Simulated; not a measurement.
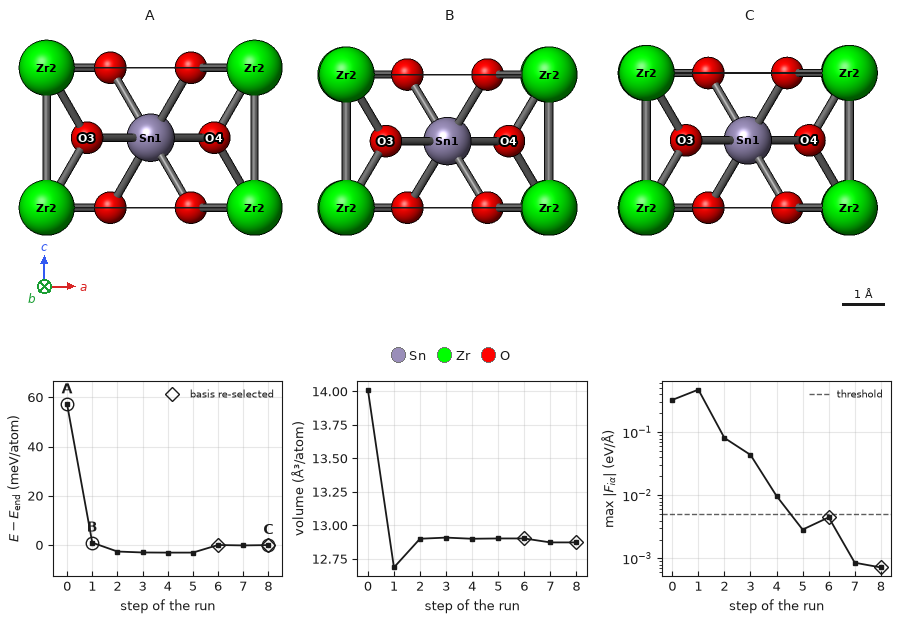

Frames of a relaxation of a crystal of ZrSnO4 (built on the rutile host type), marked on the history of the run. The picture is a ball-and-stick view of the cell of the calculation, seen along the b axis.

Level of theory: DFT, PBE, plane waves, PAW.

Input file:
```yaml
crystal:
  lattice:
    - [3.53463397, -3.53463397, 0.0]
    - [3.53463397, 3.53463397, 0.0]
    - [0.0, 0.0, 3.36495885]
  atoms:
    - { symbol: Sn, position: [0.5, 0.5, 0.5] }
    - { symbol: Zr, position: [0.0, 0.0, 0.0] }
    - { symbol: O, position: [0.1940277, 0.1940277, 0.5] }
    - { symbol: O, position: [0.8059723, 0.8059723, 0.5] }
    - { symbol: O, position: [0.6940277, 0.3059723, 0.0] }
    - { symbol: O, position: [0.3059723, 0.6940277, 0.0] }
kpoints:
  mp_grid: { grid: [6, 6, 8] }
hamiltonian:
  xc: pbe
scf:
  occupations: { method: fermi_dirac, width: 0.02 }
relax:
  f_tol: 0.005
  cell: {}
```

Launched with:
```bash
dft run input.yaml --threads 2 --pin off --max-ram 29491MiB --backend cpu --events-out ev --progress --plain --runs-dir out
```

Question: Describe the path.

Answer: The largest moves relative to the cell, 0.005 Å, are those of O3 and O4. O3 goes along [1 1 0]. Sn and Zr stay in place. The drawn cell changes as follows: a = b 4.999 → 4.884 Å (−2.3 %), c 3.365 → 3.238 Å (−3.8 %), γ 90.0° → 90.5°; the volume changes by −8.1 %. Some distances before and after: Zr2–Zr2 3.365 → 3.238 Å, Zr2–O3 2.171 → 2.101 Å, Sn1–O5 2.171 → 2.103 Å, Sn1–O3 2.163 → 2.098 Å. The space group stays Cmmm (No. 65). After 6 accepted moves (8 points after the start) the energy has fallen by 57.1 meV per atom. Largest force component: 0.33 eV/Å at the start, 0.00072 eV/Å at the end. The pressure goes from −13.81 to −0.01 GPa. The SCF was repeated twice at an unchanged geometry on a basis and grid sized afresh for the cell, which shifted the energy by 3.1 meV per atom at most. Energy changes below include the shifts from bases selected anew. From step 0 to 1: O atoms move most (0.02 Å), volume −9.5 %, energy −56.1 meV per atom. From step 1 to 8: O atoms move most (0.02 Å), volume +1.5 %, energy −1.0 meV per atom.

Run time: the PBE relaxation behind this (6 atoms in its input) took 28 s on 2 threads of AMD EPYC 7R13 (Zen 3), with a peak memory of 0.6 GiB. The machine was shared, so the time is rough. The program was a development build.
